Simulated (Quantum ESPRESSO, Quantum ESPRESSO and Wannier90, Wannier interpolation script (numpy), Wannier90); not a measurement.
# Turning the moments of 2H MoFI monolayer

The moments of 2H MoFI monolayer are set along different axes. Does the Hall vector follow them, and does its size change?

Program: Quantum ESPRESSO and Wannier90. Level of theory: PBE with U = 2 eV on Mo, plane waves, spinors with spin–orbit coupling; Wannier interpolation. Results are calculated unless marked as measured.

### 1. The structure

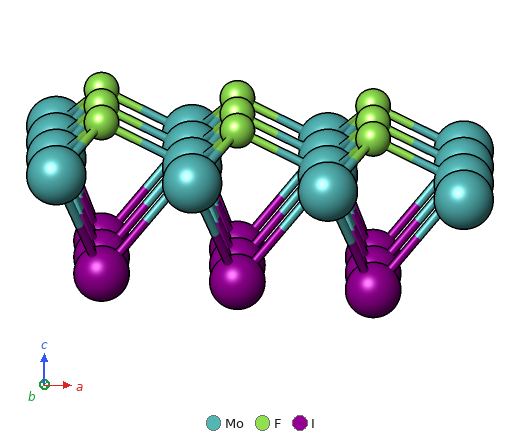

The starting structure, seen nearly edge on (molybdenum teal, fluorine green, iodine purple). 3×3×1 cells are drawn. Bonds to atoms that aren't drawn are left out. Some periodic images of atoms are drawn too.

The cell holds 3 atoms: 1 Mo, 1 F and 1 I. Its edges and angles: a = 3.210 Å, b = 3.210 Å, c = 16.110 Å, α = 90.0°, β = 90.0°, γ = 120.0°. own sheet built from covalent radii, 13 A of vacuum; start for a relaxation. Vacuum lies along c.

Coordinates:

```cif
data_structure
_symmetry_space_group_name_H-M 'P 1'
_symmetry_Int_Tables_number 1
_cell_length_a 3.2105
_cell_length_b 3.2105
_cell_length_c 16.1100
_cell_angle_alpha 90.000
_cell_angle_beta 90.000
_cell_angle_gamma 120.000
_cell_volume 143.80
loop_
_atom_site_label
_atom_site_type_symbol
_atom_site_fract_x
_atom_site_fract_y
_atom_site_fract_z
_atom_site_occupancy
Mo1 Mo 0.00000 0.00000 0.52641 1
F2 F 0.33333 0.66667 0.58330 1
I3 I 0.33333 0.66667 0.39028 1
```

 

### 2. Coarse relaxation

The built sheet is only a guess, so atoms and in-plane cell are relaxed first, cheaply: no spin–orbit coupling and a coarse mesh. The height of the cell is held.

Input file relax.in:

```
&control
  calculation = 'vc-relax', prefix = 'w', outdir = './tmp', pseudo_dir = './pseudo', forc_conv_thr = 2e-03, etot_conv_thr = 1e-5, nstep = 45
/
&system
  ibrav = 0, nat = 3, ntyp = 3
  ecutwfc = 76
  occupations = 'smearing', smearing = 'fd', degauss = 0.003675
  nspin = 2
  starting_magnetization(1) = 0.214
/
&electrons
  conv_thr = 1e-09, mixing_beta = 0.4, electron_maxstep = 100
/
&ions
/
&cell
  cell_dofree = '2Dxy', press_conv_thr = 2.0
/
CELL_PARAMETERS angstrom
 3.2104800000 0.0000000000 0.0000000000
 -1.6052400000 2.7803570000 0.0000000000
 0.0000000000 0.0000000000 16.1100000000
ATOMIC_SPECIES
 Mo 1.0 Mo.upf
 F 1.0 F.upf
 I 1.0 I.upf
ATOMIC_POSITIONS crystal
 Mo 0.0000000000 0.0000000000 0.5264108900
 F 0.3333333300 0.6666666700 0.5833043100
 I 0.3333333300 0.6666666700 0.3902848000
K_POINTS automatic
 6 6 1 0 0 0
HUBBARD ortho-atomic
 U Mo-4d 2.0
```

Run with:

```
> OMP_NUM_THREADS=1 mpirun -n 4 pw.x -nk 4 -in relax.in > relax.out
```

Output:

```text
[excerpt: banner, timings and solver notes left out]
Program PWSCF v.7.5 starts
     bravais-lattice index     =            0
     lattice parameter (alat)  =       6.0669  a.u.
     unit-cell volume          =     970.4266 (a.u.)^3
     number of atoms/cell      =            3
     number of atomic types    =            3
     number of electrons       =        28.00
     number of Kohn-Sham states=           18
[...]
Called by h_psi:
                                        0.00s GPU  (    4888 calls)
     General routines
     Parallel routines
     Hubbard U routines
=------------------------------------------------------------------------------=
   JOB DONE.
=------------------------------------------------------------------------------=
=------------------------------------------------------------------------------=
   JOB DONE.
=------------------------------------------------------------------------------=
[key lines of the parts left out:]
!    total energy              =    -215.48362432 Ry
total magnetization       =     2.01 Bohr mag/cell
the Fermi energy is     1.0653 ev
convergence has been achieved in  20 iterations
```

Wall time 8.9 min (4 MPI ranks of Arm Neoverse V1, shared host); 36 min of CPU time.

Over 20 geometries the lattice constant goes from 3.210 to 3.502 Å and the thickness between the outer atoms from 3.11 to 3.14 Å; the total force ends at 0.069 eV/Å.

### 3. Relaxation

A finer mesh and a tighter force limit carry the relaxation on; a new start also renews the basis for the changed cell.

Input file relax.in:

```
&control
  calculation = 'vc-relax', prefix = 'w', outdir = './tmp', pseudo_dir = './pseudo', forc_conv_thr = 4e-04, etot_conv_thr = 1e-5, nstep = 45
/
&system
  ibrav = 0, nat = 3, ntyp = 3
  ecutwfc = 76
  occupations = 'smearing', smearing = 'fd', degauss = 0.003675
  nspin = 2
  starting_magnetization(1) = 0.214
/
&electrons
  conv_thr = 1e-09, mixing_beta = 0.4, electron_maxstep = 100
/
&ions
/
&cell
  cell_dofree = '2Dxy', press_conv_thr = 0.5
/
CELL_PARAMETERS angstrom
 3.5015067683 0.0000000000 0.0000000000
 -1.7507533842 3.0323938129 0.0000000000
 0.0000000000 0.0000000000 16.1100000000
ATOMIC_SPECIES
 Mo 1.0 Mo.upf
 F 1.0 F.upf
 I 1.0 I.upf
ATOMIC_POSITIONS crystal
 Mo 0.0000000000 0.0000000000 0.5109939471
 F 0.3333333333 0.6666666667 0.5918316242
 I 0.3333333333 0.6666666667 0.3971744287
K_POINTS automatic
 7 7 1 0 0 0
HUBBARD ortho-atomic
 U Mo-4d 2.0
```

Output:

```text
[excerpt: banner, timings and solver notes left out]
[banner, memory and clock lines left out]
     bravais-lattice index     =            0
     lattice parameter (alat)  =       6.6169  a.u.
     unit-cell volume          =    1154.3373 (a.u.)^3
     number of atoms/cell      =            3
     number of atomic types    =            3
     number of electrons       =        28.00
[...]
total   stress  (Ry/bohr**3)                   (kbar)     P=        2.16
   0.00002391   0.00000000   0.00000000            3.52        0.00        0.00
   0.00000000   0.00002391   0.00000000            0.00        3.52        0.00
   0.00000000  -0.00000000  -0.00000381            0.00       -0.00       -0.56
     XML data file, charge density, pseudopotentials, collected wavefunctions
                                        0.00s GPU  (    2285 calls)
     Hubbard U routines
     Hubbard U routines
[key lines of the parts left out:]
!    total energy              =    -215.51740680 Ry
total magnetization       =     4.00 Bohr mag/cell
the Fermi energy is    -0.0594 ev
convergence has been achieved in  16 iterations
```

Run time: 5.4 min. Hardware: 4 MPI ranks.

Over 13 geometries the lattice constant goes from 3.502 to 3.732 Å and the thickness between the outer atoms from 3.14 to 3.11 Å; the total force ends at 0.0053 eV/Å.

### 4. Self-consistent run, Quantum ESPRESSO

Anomalous and spin Hall currents need spin–orbit coupling here, so the states are spinors from the start. The run fixes the density and the energy scale for the windows of the Wannier step. With the coupling on, the direction of the moments lowers the symmetry and decides which components may be finite.

Starting order: parallel moments, majority spin along (0.00, 0.00, 1.00).

Input file scf.in:

```
&control
  calculation = 'scf', prefix = 'w', outdir = './tmp', pseudo_dir = './pseudo'
/
&system
  ibrav = 0, nat = 3, ntyp = 3
  ecutwfc = 71
  occupations = 'smearing', smearing = 'fd', degauss = 0.003675
  nbnd = 39
  noncolin = .true., lspinorb = .true.
  starting_magnetization(1) = 0.214, angle1(1) = 0.0000, angle2(1) = 0.0000
/
&electrons
  conv_thr = 1e-09, mixing_beta = 0.4, mixing_mode = 'TF', electron_maxstep = 100
/
CELL_PARAMETERS angstrom
 3.73158542 0.00000000 0.00000000
 -1.86579271 3.23164777 0.00000000
 0.00000000 0.00000000 16.11000000
ATOMIC_SPECIES
 Mo 1.0 Mo.upf
 F 1.0 F.upf
 I 1.0 I.upf
ATOMIC_POSITIONS crystal
 Mo -0.00000000 -0.00000000 0.51894912
 F 0.33333333 0.66666667 0.58716278
 I 0.33333333 0.66666667 0.39388810
K_POINTS automatic
 9 9 1 0 0 0
HUBBARD ortho-atomic
 U Mo-4d 2.0
```

Run with:

```
> OMP_NUM_THREADS=1 mpirun -n 4 pw.x -nk 4 -in scf.in > scf.out
```

Output:

```text
[excerpt: banner, timings and solver notes left out]
[banner, memory and clock lines left out]
     bravais-lattice index     =            0
     lattice parameter (alat)  =       7.0517  a.u.
     unit-cell volume          =    1311.0207 (a.u.)^3
     number of atoms/cell      =            3
     number of atomic types    =            3
     number of electrons       =        28.00
[...]
Note: The following floating-point exceptions are signalling: IEEE_UNDERFLOW_FLAG
Note: The following floating-point exceptions are signalling: IEEE_UNDERFLOW_FLAG
Note: The following floating-point exceptions are signalling: IEEE_UNDERFLOW_FLAG
Note: The following floating-point exceptions are signalling: IEEE_UNDERFLOW_FLAG
Note: The following floating-point exceptions are signalling: IEEE_UNDERFLOW_FLAG
Note: The following floating-point exceptions are signalling: IEEE_UNDERFLOW_FLAG
[key lines of the parts left out:]
total magnetization       =    -0.00    -0.00     4.00 Bohr mag/cell
!    total energy              =    -215.52398600 Ry
the Fermi energy is    -0.0700 ev
convergence has been achieved in  32 iterations
```

Run time: 5.7 min. Hardware: 4 MPI ranks.

Numbers from this step:

```
Fermi energy           : -0.07 eV
magnetization          : 0, 0, 4 μB
absolute magnetization : 4.2 μB
```

The run ends ferromagnetic, in the typed pattern.

### 5. Non-self-consistent run

This interface needs every point of a uniform mesh, without symmetry, and many empty states for the outer window.

Input file nscf.in:

```
&control
  calculation = 'nscf', prefix = 'w', outdir = './tmp', pseudo_dir = './pseudo', verbosity = 'low'
/
&system
  ibrav = 0, nat = 3, ntyp = 3
  ecutwfc = 71
  occupations = 'smearing', smearing = 'fd', degauss = 0.003675
  nbnd = 102
  noncolin = .true., lspinorb = .true.
  starting_magnetization(1) = 0.214, angle1(1) = 0.0000, angle2(1) = 0.0000
  nosym = .true., noinv = .true.
/
&electrons
  conv_thr = 1e-09, mixing_beta = 0.4, mixing_mode = 'TF', electron_maxstep = 100, diago_full_acc = .true.
/
CELL_PARAMETERS angstrom
 3.73158542 0.00000000 0.00000000
 -1.86579271 3.23164777 0.00000000
 0.00000000 0.00000000 16.11000000
ATOMIC_SPECIES
 Mo 1.0 Mo.upf
 F 1.0 F.upf
 I 1.0 I.upf
ATOMIC_POSITIONS crystal
 Mo -0.00000000 -0.00000000 0.51894912
 F 0.33333333 0.66666667 0.58716278
 I 0.33333333 0.66666667 0.39388810
K_POINTS crystal
16
 0.0000000000 0.0000000000 0.0000000000 0.06250000
 0.0000000000 0.2500000000 0.0000000000 0.06250000
 0.0000000000 0.5000000000 0.0000000000 0.06250000
 ... (the rest of the uniform mesh)
HUBBARD ortho-atomic
 U Mo-4d 2.0
```

Run with:

```
> OMP_NUM_THREADS=1 mpirun -n 4 pw.x -nk 4 -in nscf.in > nscf.out
```

Output:

```text
[excerpt: banner, timings and solver notes left out]
[banner, memory and clock lines left out]
     bravais-lattice index     =            0
     lattice parameter (alat)  =       7.0517  a.u.
     unit-cell volume          =    1311.0207 (a.u.)^3
     number of atoms/cell      =            3
     number of atomic types    =            3
     number of electrons       =        28.00
     number of Kohn-Sham states=          102
     kinetic-energy cutoff     =      71.0000  Ry
     charge density cutoff     =     284.0000  Ry
[...]
Hubbard U routines
Note: The following floating-point exceptions are signalling: IEEE_UNDERFLOW_FLAG
Note: The following floating-point exceptions are signalling: IEEE_UNDERFLOW_FLAG
Note: The following floating-point exceptions are signalling: IEEE_UNDERFLOW_FLAG
Note: The following floating-point exceptions are signalling: IEEE_UNDERFLOW_FLAG
Note: The following floating-point exceptions are signalling: IEEE_UNDERFLOW_FLAG
Note: The following floating-point exceptions are signalling: IEEE_UNDERFLOW_FLAG
Note: The following floating-point exceptions are signalling: IEEE_UNDERFLOW_FLAG
[key lines of the parts left out:]
the Fermi energy is    -0.0371 ev
```

Wall time 5 min (4 MPI ranks); 20 min of CPU time.

### 6. The interface to Wannier90

Overlaps between neighbouring points give spreads and the position operator; the spin matrices serve the spin current.

Input file pw2wan.in:

```
&inputpp
  outdir = './tmp', prefix = 'w', seedname = 'w'
  write_mmn = .true., write_amn = .true., write_spn = .true., spn_formatted = .true.
/
```

Run with:

```
> OMP_NUM_THREADS=1 mpirun -n 4 pw2wannier90.x -in pw2wan.in > pw2wannier90.out
```

Output:

```text
[excerpt: banner, timings and solver notes left out]
[banner, memory and clock lines left out]
     Reading nscf_save data
     ./tmp/w.save/
     IMPORTANT: XC functional enforced from input :
     Exchange-correlation= PBE
                           (   1   4   3   4   0   0   0)
     Any further DFT definition will be discarded
     Please, verify this is what you really want
     Reading collected, re-writing distributed wavefunctions
      Spin CASE ( non-collinear )
  Wannier mode is: standalone
  -----------------
  *** Reading nnkp
  -----------------
[...]
0.000000    0.000000    2.240411  2  1  1    1.000000
[... cut ...]
  *** Compute  A projections
  Number of local k points =       16
  AMN calculated
  ---------------
  *** Compute  M
  ---------------
  Number of local k points =       16
  MMN calculated
  ------------------
  *** Compute  Spin
  ------------------
  Number of local k points =       16
  SPIN calculated
  *** Orbital terms are not computed
  *** SHC terms are not computed
  ----------------
  *** Write bands
  ----------------
  *** Plot info is not printed
  *** Parity info is not printed
  ------------
  *** Stop pp
  ------------
     Internal routines:
     Internal routines:
```

The job ended after 45 s (4 MPI ranks; 3 min of CPU time).

### 7. Wannier90

The subspace is chosen for smoothness across the zone with the frozen states kept; with no localisation steps the functions are the projections of the trial orbitals on that subspace.

Input file w.win:

```
num_wann = 28
num_bands = 94
exclude_bands = 1-8
dis_win_max = 19.06
dis_froz_max = 2.93
dis_num_iter = 100
dis_conv_tol = 1e-7
dis_mix_ratio = 0.8
num_iter = 0
conv_tol = 1e-6
conv_window = 4
num_print_cycles = 50
guiding_centres = true
spinors = true
spn_formatted = true
write_u_matrices = true
begin projections
f=-0.000000,-0.000000,0.518949:s;d
f=0.333333,0.666667,0.587163:s;p
f=0.333333,0.666667,0.393888:s;p
end projections
begin unit_cell_cart
ang
 3.73158542 0.00000000 0.00000000
 -1.86579271 3.23164777 0.00000000
 0.00000000 0.00000000 16.11000000
end unit_cell_cart
begin atoms_frac
Mo -0.00000000 -0.00000000 0.51894912
F 0.33333333 0.66666667 0.58716278
I 0.33333333 0.66666667 0.39388810
end atoms_frac
mp_grid = 4 4 1
begin kpoints
 0.0000000000 0.0000000000 0.0000000000
 0.0000000000 0.2500000000 0.0000000000
 0.0000000000 0.5000000000 0.0000000000
 ... (the rest of the uniform mesh)
end kpoints
```

Run with:

```
> OMP_NUM_THREADS=1 mpirun -n 4 wannier90.x w > wannier90.out
```

Output:

```text
[excerpt: banners, tables of k-points and intermediate centres left out]
                                    SYSTEM
                                    ------
                              Lattice Vectors (Ang)
                    a_1     3.731585   0.000000   0.000000
                    a_2    -1.865793   3.231648   0.000000
                    a_3     0.000000   0.000000  16.110000
                   Unit Cell Volume:     194.27322  (Ang^3)
                        Reciprocal-Space Vectors (Ang^-1)
                    b_1     1.683784   0.972133  -0.000000
[...]
 All done: wannier90 exiting
```

Hardware: 4 MPI ranks.

Wannier90's subspace iteration was stopped at its cap, which is common practice; the check of the interpolation is the first test of the model.

Numbers from this step:

```
gauge-invariant spread : 30.67 Å²
diagonal spread        : 0.1346 Å²
off-diagonal spread    : 12.48 Å²
total spread           : 43.28 Å²
```

Interpolated by postw90 (geninterp) along a path through the zone, the model misses the run's bands near the Fermi energy by 46 meV r.m.s. (297 meV at most).

[end of part 1 of 2]

[Logs and program files are shortened in this print: banners, set-up blocks, solver, clock and traceback lines can be left out without a mark of their own.]

[Logs are printed without paths, hosts, clocks, repeated set-up lines and the standing remarks that a program may print on its own settings, such as how far it seeks lower states.]

[Hosts, paths, dates, database ids (printed as entryN), source tags and the programs' standing remarks are cut or masked in the printed files.]

[Where a cell is said to come from a database of computed structures, the database is the Materials Project.]

[Lattice constants of own cells that a recipe calls measured were typed without a cited source.]
